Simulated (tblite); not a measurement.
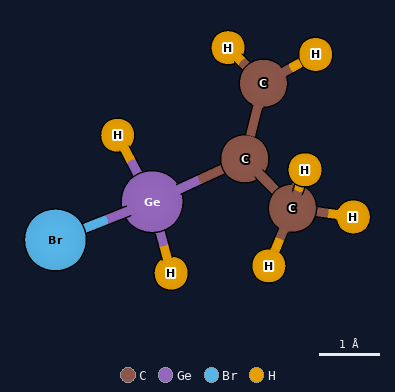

This is the input geometry for a relaxation of C₃H₇BrGe. A ball-and-stick model, seen at a tilt.

Theory: tblite 0.8.0, GFN2-xTB geometry optimisation, gas phase.

```xyz
12

C    -0.5200    1.4651   -0.3514
C    -0.2493    0.1919   -0.0445
C    -1.2885   -0.8458    0.0172
Ge    1.5814   -0.2289    0.3388
Br    2.4412   -1.7881   -1.1487
H    -1.5443    1.7860   -0.5823
H     0.2526    2.2224   -0.3878
H    -0.9601   -1.8647    0.1529
H    -1.9226   -0.7151   -0.9090
H    -1.9963   -0.5856    0.8591
H     2.3964    1.0886    0.2220
H     1.8108   -0.7266    1.8078
```

### Where does the relaxation end?

Over 105 geometry steps the energy falls by 0.270 eV. The atom that moves furthest after the best rigid fit is H10 (0.88 Å). Largest moves by element: H 0.88 Å, Br 0.25 Å, C 0.19 Å, Ge 0.16 Å. Near-neighbour distances that change, for instance: C2–Ge4 1.917 → 1.970 Å, Ge4–H12 1.568 → 1.517 Å, Ge4–H11 1.554 → 1.514 Å, C3–H10 1.130 → 1.092 Å. Bond angles that change, for instance: C2–C3–H8 117.2° → 110.0°, C2–Ge4–H11 107.4° → 113.3°, H9–C3–H10 103.4° → 109.0°. Among other motions, groups turn about C2–C3 by about 50°.

Step by step:

```
step  E − E(0), eV
   0        0.0000
   1       -0.1097
   2       -0.1373
   3       -0.1555
   4       -0.1707
   5       -0.1800
   6       -0.1877
   7       -0.1940
   8       -0.1999
   9       -0.2034
  10       -0.2055
  15       -0.2127
  20       -0.2177
  25       -0.2234
  30       -0.2257
  35       -0.2263
  40       -0.2276
  45       -0.2302
  50       -0.2443
  55       -0.2544
  60       -0.2631
  65       -0.2664
  70       -0.2670
  75       -0.2673
  80       -0.2674
  85       -0.2677
  90       -0.2679
  95       -0.2688
 100       -0.2697
 105       -0.2703
```

The structure at the end:

```xyz
12

C    -0.5525    1.4960   -0.5354
C    -0.2810    0.2864   -0.0712
C    -1.2935   -0.8061    0.0403
Ge    1.5553   -0.1639    0.4833
Br    2.3575   -1.7798   -0.9183
H    -1.5425    1.7765   -0.8622
H     0.2074    2.2595   -0.6046
H    -0.9966   -1.6560   -0.5778
H    -2.2778   -0.4692   -0.2784
H    -1.3548   -1.1562    1.0727
H     2.5188    0.9982    0.3632
H     1.6610   -0.7863    1.8626
```

After the run, drawn alike:

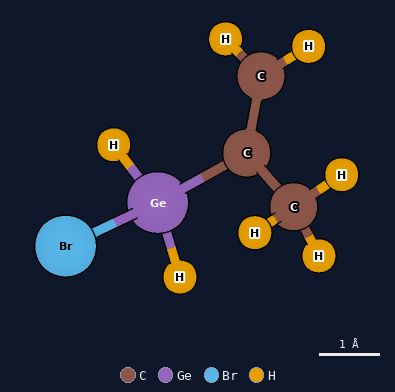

Run time: the GFN2-xTB geometry optimisation behind this (12 atoms in its input) took 0.45 s of wall time on one thread of Arm Neoverse V2, with a peak memory of 0.18 GiB. The host was shared with other jobs, which can slow a run.
